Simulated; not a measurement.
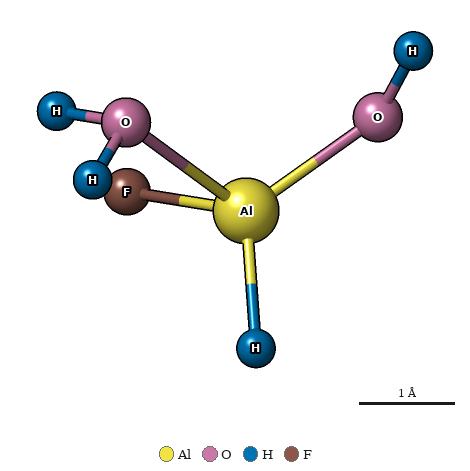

**Figure 1.** The input geometry (ball-and-stick view, seen at a tilt). Sticks mark near contacts. Bond lengths as drawn: Al–F 1.71 Å, Al–H 1.59 Å, Al–O 1.72 to 2.05 Å and H–O 0.97 to 0.99 Å.

# AlH₄O₂F: molecular dynamics (part 1 of 3)

The run: molecular dynamics of AlH₄O₂F. Method and program: RKS BLYP/def2-SVP.

It belongs to a series of runs on one base structure; here: dynamics from the highest image of the converged band.

**Log**
```
Engine: dft, aarch64-unknown-linux-gnu
Functional definition: BLYP
  parameter beta = 0.0042
  parameter a = 0.04918
  parameter b = 0.132
  parameter c = 0.2533
  parameter d = 0.349
  exchange = b88_x(beta = beta)
  correlation = lyp_c(a = a, b = b, c = c, d = d)
859 factors; their error is unknown
mean field evaluation 1: about -13456.2316 eV, gradient 8.5e1 eV
mean field evaluation 2: about -13378.8889 eV, gradient 2.0e2 eV
mean field evaluation 4: about -13467.9817 eV, gradient 1.8e1 eV
mean field evaluation 8: about -13468.5064 eV, gradient 6.7e-2 eV
mean field evaluation 16: about -13468.4671 eV, gradient 1.7e-5 eV
mean field -13468.46705372 eV, -494.9570349695 hartree, gradient 1.7e-5 eV, S^2 0.000000; 0 other end points of the search recorded, 0 dependent functions left out
the calculation of the forces begins
reference -13468.46737357 eV, -494.9570467237 hartree; 21, 21 occupied and 59, 59 virtual orbitals, 859 factors
md step     0: t =     0.00 fs  T =   300.0 K  F+E_penalty+E_count = -13468.46705372 eV  E_kin = 0.232668 eV  conserved = -13468.23438573 eV  (26 SCF iters)
these checks for a lower state are left out or cut short: starts, cluster_reference, orbital_swaps, neighbouring_geometries, increment
859 factors; their error is unknown
mean field -13468.46396696 eV, -494.9569215329 hartree, gradient 1.4e-5 eV, S^2 0.000000; 0 other end points of the search recorded, 0 dependent functions left out
the calculation of the forces begins
reference -13468.46428631 eV, -494.9569332689 hartree; 21, 21 occupied and 59, 59 virtual orbitals, 859 factors
md step     1: t =     0.50 fs  T =   296.1 K  F+E_penalty+E_count = -13468.46396696 eV  E_kin = 0.229637 eV  conserved = -13468.23433007 eV  (28 SCF iters)
[... from here on the SCF iterations and repeated set-up lines of each step are left out, up to the last step ...]
md step     2: t =     1.00 fs  T =   286.5 K  F+E_penalty+E_count = -13468.45637761 eV  E_kin = 0.222167 eV  conserved = -13468.23421104 eV  (28 SCF iters)
md step     3: t =     1.50 fs  T =   273.4 K  F+E_penalty+E_count = -13468.44608605 eV  E_kin = 0.212010 eV  conserved = -13468.23407618 eV  (28 SCF iters)
md step     4: t =     2.00 fs  T =   259.4 K  F+E_penalty+E_count = -13468.43514597 eV  E_kin = 0.201166 eV  conserved = -13468.23397987 eV  (27 SCF iters)
md step     5: t =     2.50 fs  T =   246.4 K  F+E_penalty+E_count = -13468.42503916 eV  E_kin = 0.191086 eV  conserved = -13468.23395334 eV  (28 SCF iters)
md step     6: t =     3.00 fs  T =   234.9 K  F+E_penalty+E_count = -13468.41619799 eV  E_kin = 0.182210 eV  conserved = -13468.23398796 eV  (28 SCF iters)
md step     7: t =     3.50 fs  T =   224.5 K  F+E_penalty+E_count = -13468.40812595 eV  E_kin = 0.174082 eV  conserved = -13468.23404375 eV  (28 SCF iters)
md step     8: t =     4.00 fs  T =   213.9 K  F+E_penalty+E_count = -13468.39999408 eV  E_kin = 0.165918 eV  conserved = -13468.23407583 eV  (29 SCF iters)
md step     9: t =     4.50 fs  T =   202.8 K  F+E_penalty+E_count = -13468.39132231 eV  E_kin = 0.157263 eV  conserved = -13468.23405917 eV  (29 SCF iters)
md step    10: t =     5.00 fs  T =   191.3 K  F+E_penalty+E_count = -13468.38237139 eV  E_kin = 0.148374 eV  conserved = -13468.23399736 eV  (29 SCF iters)
md step    11: t =     5.50 fs  T =   180.8 K  F+E_penalty+E_count = -13468.37409974 eV  E_kin = 0.140184 eV  conserved = -13468.23391560 eV  (29 SCF iters)
md step    12: t =     6.00 fs  T =   172.7 K  F+E_penalty+E_count = -13468.36778037 eV  E_kin = 0.133934 eV  conserved = -13468.23384650 eV  (29 SCF iters)
md step    13: t =     6.50 fs  T =   168.5 K  F+E_penalty+E_count = -13468.36449224 eV  E_kin = 0.130675 eV  conserved = -13468.23381751 eV  (29 SCF iters)
md step    14: t =     7.00 fs  T =   168.7 K  F+E_penalty+E_count = -13468.36469161 eV  E_kin = 0.130850 eV  conserved = -13468.23384127 eV  (29 SCF iters)
md step    15: t =     7.50 fs  T =   172.9 K  F+E_penalty+E_count = -13468.36800384 eV  E_kin = 0.134090 eV  conserved = -13468.23391394 eV  (29 SCF iters)
md step    16: t =     8.00 fs  T =   179.6 K  F+E_penalty+E_count = -13468.37328483 eV  E_kin = 0.139269 eV  conserved = -13468.23401583 eV  (29 SCF iters)
md step    17: t =     8.50 fs  T =   186.7 K  F+E_penalty+E_count = -13468.37893368 eV  E_kin = 0.144817 eV  conserved = -13468.23411701 eV  (29 SCF iters)
md step    18: t =     9.00 fs  T =   192.3 K  F+E_penalty+E_count = -13468.38336493 eV  E_kin = 0.149178 eV  conserved = -13468.23418701 eV  (26 SCF iters)
md step    19: t =     9.50 fs  T =   195.1 K  F+E_penalty+E_count = -13468.38548418 eV  E_kin = 0.151278 eV  conserved = -13468.23420661 eV  (29 SCF iters)
md step    20: t =    10.00 fs  T =   194.4 K  F+E_penalty+E_count = -13468.38497932 eV  E_kin = 0.150801 eV  conserved = -13468.23417833 eV  (29 SCF iters)
md step    21: t =    10.50 fs  T =   191.0 K  F+E_penalty+E_count = -13468.38227825 eV  E_kin = 0.148152 eV  conserved = -13468.23412643 eV  (29 SCF iters)
md step    22: t =    11.00 fs  T =   185.8 K  F+E_penalty+E_count = -13468.37817330 eV  E_kin = 0.144088 eV  conserved = -13468.23408525 eV  (29 SCF iters)
md step    23: t =    11.50 fs  T =   179.5 K  F+E_penalty+E_count = -13468.37330045 eV  E_kin = 0.139222 eV  conserved = -13468.23407883 eV  (29 SCF iters)
md step    24: t =    12.00 fs  T =   172.3 K  F+E_penalty+E_count = -13468.36777433 eV  E_kin = 0.133668 eV  conserved = -13468.23410669 eV  (29 SCF iters)
md step    25: t =    12.50 fs  T =   163.8 K  F+E_penalty+E_count = -13468.36119411 eV  E_kin = 0.127049 eV  conserved = -13468.23414491 eV  (29 SCF iters)
md step    26: t =    13.00 fs  T =   153.2 K  F+E_penalty+E_count = -13468.35300407 eV  E_kin = 0.118843 eV  conserved = -13468.23416123 eV  (29 SCF iters)
md step    27: t =    13.50 fs  T =   140.3 K  F+E_penalty+E_count = -13468.34298233 eV  E_kin = 0.108849 eV  conserved = -13468.23413365 eV  (29 SCF iters)
md step    28: t =    14.00 fs  T =   125.7 K  F+E_penalty+E_count = -13468.33158112 eV  E_kin = 0.097521 eV  conserved = -13468.23406039 eV  (29 SCF iters)
md step    29: t =    14.50 fs  T =   110.9 K  F+E_penalty+E_count = -13468.31995898 eV  E_kin = 0.086000 eV  conserved = -13468.23395898 eV  (29 SCF iters)
md step    30: t =    15.00 fs  T =    97.8 K  F+E_penalty+E_count = -13468.30971287 eV  E_kin = 0.075855 eV  conserved = -13468.23385746 eV  (29 SCF iters)
md step    31: t =    15.50 fs  T =    88.5 K  F+E_penalty+E_count = -13468.30244019 eV  E_kin = 0.068656 eV  conserved = -13468.23378399 eV  (29 SCF iters)
md step    32: t =    16.00 fs  T =    84.5 K  F+E_penalty+E_count = -13468.29929777 eV  E_kin = 0.065540 eV  conserved = -13468.23375781 eV  (29 SCF iters)
md step    33: t =    16.50 fs  T =    86.3 K  F+E_penalty+E_count = -13468.30069942 eV  E_kin = 0.066915 eV  conserved = -13468.23378402 eV  (29 SCF iters)
md step    34: t =    17.00 fs  T =    93.3 K  F+E_penalty+E_count = -13468.30623570 eV  E_kin = 0.072383 eV  conserved = -13468.23385229 eV  (29 SCF iters)
md step    35: t =    17.50 fs  T =   104.3 K  F+E_penalty+E_count = -13468.31483453 eV  E_kin = 0.080894 eV  conserved = -13468.23394016 eV  (29 SCF iters)
md step    36: t =    18.00 fs  T =   117.5 K  F+E_penalty+E_count = -13468.32511429 eV  E_kin = 0.091094 eV  conserved = -13468.23402062 eV  (27 SCF iters)
md step    37: t =    18.50 fs  T =   131.2 K  F+E_penalty+E_count = -13468.33581195 eV  E_kin = 0.101741 eV  conserved = -13468.23407089 eV  (29 SCF iters)
md step    38: t =    19.00 fs  T =   144.5 K  F+E_penalty+E_count = -13468.34612798 eV  E_kin = 0.112044 eV  conserved = -13468.23408423 eV  (28 SCF iters)
md step    39: t =    19.50 fs  T =   157.0 K  F+E_penalty+E_count = -13468.35582473 eV  E_kin = 0.121751 eV  conserved = -13468.23407364 eV  (28 SCF iters)
md step    40: t =    20.00 fs  T =   168.9 K  F+E_penalty+E_count = -13468.36502165 eV  E_kin = 0.130956 eV  conserved = -13468.23406557 eV  (28 SCF iters)
md step    41: t =    20.50 fs  T =   180.1 K  F+E_penalty+E_count = -13468.37379547 eV  E_kin = 0.139712 eV  conserved = -13468.23408336 eV  (28 SCF iters)
md step    42: t =    21.00 fs  T =   190.4 K  F+E_penalty+E_count = -13468.38183464 eV  E_kin = 0.147704 eV  conserved = -13468.23413113 eV  (28 SCF iters)
md step    43: t =    21.50 fs  T =   198.8 K  F+E_penalty+E_count = -13468.38837993 eV  E_kin = 0.154189 eV  conserved = -13468.23419087 eV  (28 SCF iters)
md step    44: t =    22.00 fs  T =   204.1 K  F+E_penalty+E_count = -13468.39249575 eV  E_kin = 0.158261 eV  conserved = -13468.23423478 eV  (28 SCF iters)
md step    45: t =    22.50 fs  T =   205.3 K  F+E_penalty+E_count = -13468.39349957 eV  E_kin = 0.159259 eV  conserved = -13468.23424027 eV  (29 SCF iters)
md step    46: t =    23.00 fs  T =   202.6 K  F+E_penalty+E_count = -13468.39130544 eV  E_kin = 0.157104 eV  conserved = -13468.23420170 eV  (29 SCF iters)
md step    47: t =    23.50 fs  T =   196.5 K  F+E_penalty+E_count = -13468.38651289 eV  E_kin = 0.152383 eV  conserved = -13468.23413033 eV  (29 SCF iters)
md step    48: t =    24.00 fs  T =   188.5 K  F+E_penalty+E_count = -13468.38023228 eV  E_kin = 0.146184 eV  conserved = -13468.23404797 eV  (29 SCF iters)
md step    49: t =    24.50 fs  T =   180.2 K  F+E_penalty+E_count = -13468.37374809 eV  E_kin = 0.139771 eV  conserved = -13468.23397698 eV  (29 SCF iters)
md step    50: t =    25.00 fs  T =   173.1 K  F+E_penalty+E_count = -13468.36816559 eV  E_kin = 0.134232 eV  conserved = -13468.23393327 eV  (29 SCF iters)
md step    51: t =    25.50 fs  T =   167.9 K  F+E_penalty+E_count = -13468.36416098 eV  E_kin = 0.130239 eV  conserved = -13468.23392157 eV  (29 SCF iters)
md step    52: t =    26.00 fs  T =   165.0 K  F+E_penalty+E_count = -13468.36190839 eV  E_kin = 0.127974 eV  conserved = -13468.23393465 eV  (29 SCF iters)
md step    53: t =    26.50 fs  T =   164.1 K  F+E_penalty+E_count = -13468.36119659 eV  E_kin = 0.127240 eV  conserved = -13468.23395632 eV  (29 SCF iters)
md step    54: t =    27.00 fs  T =   164.7 K  F+E_penalty+E_count = -13468.36168494 eV  E_kin = 0.127717 eV  conserved = -13468.23396832 eV  (28 SCF iters)
md step    55: t =    27.50 fs  T =   166.6 K  F+E_penalty+E_count = -13468.36318790 eV  E_kin = 0.129229 eV  conserved = -13468.23395918 eV  (26 SCF iters)
md step    56: t =    28.00 fs  T =   170.1 K  F+E_penalty+E_count = -13468.36584492 eV  E_kin = 0.131912 eV  conserved = -13468.23393278 eV  (28 SCF iters)
md step    57: t =    28.50 fs  T =   175.6 K  F+E_penalty+E_count = -13468.37005783 eV  E_kin = 0.136150 eV  conserved = -13468.23390817 eV  (29 SCF iters)
md step    58: t =    29.00 fs  T =   183.5 K  F+E_penalty+E_count = -13468.37619912 eV  E_kin = 0.142290 eV  conserved = -13468.23390918 eV  (29 SCF iters)
md step    59: t =    29.50 fs  T =   193.8 K  F+E_penalty+E_count = -13468.38425457 eV  E_kin = 0.150307 eV  conserved = -13468.23394777 eV  (29 SCF iters)
md step    60: t =    30.00 fs  T =   205.8 K  F+E_penalty+E_count = -13468.39364741 eV  E_kin = 0.159634 eV  conserved = -13468.23401388 eV  (29 SCF iters)
md step    61: t =    30.50 fs  T =   218.3 K  F+E_penalty+E_count = -13468.40339033 eV  E_kin = 0.169309 eV  conserved = -13468.23408160 eV  (28 SCF iters)
md step    62: t =    31.00 fs  T =   230.0 K  F+E_penalty+E_count = -13468.41247442 eV  E_kin = 0.178348 eV  conserved = -13468.23412653 eV  (28 SCF iters)
md step    63: t =    31.50 fs  T =   239.9 K  F+E_penalty+E_count = -13468.42023413 eV  E_kin = 0.186093 eV  conserved = -13468.23414138 eV  (28 SCF iters)
md step    64: t =    32.00 fs  T =   248.0 K  F+E_penalty+E_count = -13468.42646343 eV  E_kin = 0.192327 eV  conserved = -13468.23413647 eV  (28 SCF iters)
md step    65: t =    32.50 fs  T =   254.2 K  F+E_penalty+E_count = -13468.43126491 eV  E_kin = 0.197136 eV  conserved = -13468.23412909 eV  (28 SCF iters)
md step    66: t =    33.00 fs  T =   258.7 K  F+E_penalty+E_count = -13468.43478774 eV  E_kin = 0.200657 eV  conserved = -13468.23413058 eV  (28 SCF iters)
md step    67: t =    33.50 fs  T =   261.6 K  F+E_penalty+E_count = -13468.43704073 eV  E_kin = 0.202899 eV  conserved = -13468.23414204 eV  (28 SCF iters)
md step    68: t =    34.00 fs  T =   262.7 K  F+E_penalty+E_count = -13468.43786326 eV  E_kin = 0.203707 eV  conserved = -13468.23415654 eV  (28 SCF iters)
md step    69: t =    34.50 fs  T =   261.6 K  F+E_penalty+E_count = -13468.43702666 eV  E_kin = 0.202862 eV  conserved = -13468.23416440 eV  (28 SCF iters)
md step    70: t =    35.00 fs  T =   258.2 K  F+E_penalty+E_count = -13468.43438808 eV  E_kin = 0.200231 eV  conserved = -13468.23415704 eV  (28 SCF iters)
md step    71: t =    35.50 fs  T =   252.6 K  F+E_penalty+E_count = -13468.43003376 eV  E_kin = 0.195905 eV  conserved = -13468.23412880 eV  (28 SCF iters)
md step    72: t =    36.00 fs  T =   245.4 K  F+E_penalty+E_count = -13468.42437887 eV  E_kin = 0.190301 eV  conserved = -13468.23407807 eV  (28 SCF iters)
md step    73: t =    36.50 fs  T =   237.5 K  F+E_penalty+E_count = -13468.41820178 eV  E_kin = 0.184193 eV  conserved = -13468.23400903 eV  (28 SCF iters)
md step    74: t =    37.00 fs  T =   230.3 K  F+E_penalty+E_count = -13468.41258099 eV  E_kin = 0.178647 eV  conserved = -13468.23393354 eV  (27 SCF iters)
md step    75: t =    37.50 fs  T =   225.4 K  F+E_penalty+E_count = -13468.40870522 eV  E_kin = 0.174834 eV  conserved = -13468.23387109 eV  (28 SCF iters)
md step    76: t =    38.00 fs  T =   224.0 K  F+E_penalty+E_count = -13468.40756983 eV  E_kin = 0.173728 eV  conserved = -13468.23384219 eV  (28 SCF iters)
md step    77: t =    38.50 fs  T =   226.7 K  F+E_penalty+E_count = -13468.40966034 eV  E_kin = 0.175803 eV  conserved = -13468.23385784 eV  (28 SCF iters)
md step    78: t =    39.00 fs  T =   233.2 K  F+E_penalty+E_count = -13468.41478537 eV  E_kin = 0.180875 eV  conserved = -13468.23391077 eV  (28 SCF iters)
md step    79: t =    39.50 fs  T =   242.7 K  F+E_penalty+E_count = -13468.42218561 eV  E_kin = 0.188208 eV  conserved = -13468.23397711 eV  (28 SCF iters)
md step    80: t =    40.00 fs  T =   253.8 K  F+E_penalty+E_count = -13468.43089296 eV  E_kin = 0.196864 eV  conserved = -13468.23402872 eV  (27 SCF iters)
md step    81: t =    40.50 fs  T =   265.7 K  F+E_penalty+E_count = -13468.44014753 eV  E_kin = 0.206097 eV  conserved = -13468.23405052 eV  (28 SCF iters)
md step    82: t =    41.00 fs  T =   278.0 K  F+E_penalty+E_count = -13468.44962355 eV  E_kin = 0.215575 eV  conserved = -13468.23404860 eV  (28 SCF iters)
md step    83: t =    41.50 fs  T =   290.5 K  F+E_penalty+E_count = -13468.45933819 eV  E_kin = 0.225293 eV  conserved = -13468.23404479 eV  (28 SCF iters)
md step    84: t =    42.00 fs  T =   303.3 K  F+E_penalty+E_count = -13468.46932332 eV  E_kin = 0.235262 eV  conserved = -13468.23406149 eV  (27 SCF iters)
md step    85: t =    42.50 fs  T =   316.1 K  F+E_penalty+E_count = -13468.47928693 eV  E_kin = 0.245179 eV  conserved = -13468.23410791 eV  (28 SCF iters)
md step    86: t =    43.00 fs  T =   327.9 K  F+E_penalty+E_count = -13468.48847542 eV  E_kin = 0.254300 eV  conserved = -13468.23417515 eV  (28 SCF iters)
md step    87: t =    43.50 fs  T =   337.3 K  F+E_penalty+E_count = -13468.49580664 eV  E_kin = 0.261564 eV  conserved = -13468.23424287 eV  (28 SCF iters)
md step    88: t =    44.00 fs  T =   342.8 K  F+E_penalty+E_count = -13468.50018482 eV  E_kin = 0.265895 eV  conserved = -13468.23428936 eV  (28 SCF iters)
md step    89: t =    44.50 fs  T =   343.7 K  F+E_penalty+E_count = -13468.50084677 eV  E_kin = 0.266548 eV  conserved = -13468.23429852 eV  (28 SCF iters)
md step    90: t =    45.00 fs  T =   339.6 K  F+E_penalty+E_count = -13468.49762240 eV  E_kin = 0.263358 eV  conserved = -13468.23426407 eV  (28 SCF iters)
md step    91: t =    45.50 fs  T =   331.2 K  F+E_penalty+E_count = -13468.49104549 eV  E_kin = 0.256855 eV  conserved = -13468.23419006 eV  (28 SCF iters)
md step    92: t =    46.00 fs  T =   320.0 K  F+E_penalty+E_count = -13468.48228665 eV  E_kin = 0.248194 eV  conserved = -13468.23409306 eV  (28 SCF iters)
md step    93: t =    46.50 fs  T =   308.0 K  F+E_penalty+E_count = -13468.47288390 eV  E_kin = 0.238883 eV  conserved = -13468.23400114 eV  (28 SCF iters)
md step    94: t =    47.00 fs  T =   297.0 K  F+E_penalty+E_count = -13468.46429599 eV  E_kin = 0.230350 eV  conserved = -13468.23394624 eV  (27 SCF iters)
md step    95: t =    47.50 fs  T =   288.1 K  F+E_penalty+E_count = -13468.45740687 eV  E_kin = 0.223458 eV  conserved = -13468.23394912 eV  (28 SCF iters)
```

The BLYP/def2-SVP dynamics run behind this (8 atoms in its input) needed 6 min of wall time on one thread of Arm Neoverse V2, with a peak memory of 0.13 GiB. The command was `dft run input.yaml --threads 1 --pin off --max-ram 2048MiB --backend cpu --events-out ev --progress --plain --runs-dir out`. The host was shared, and the program was a development build.
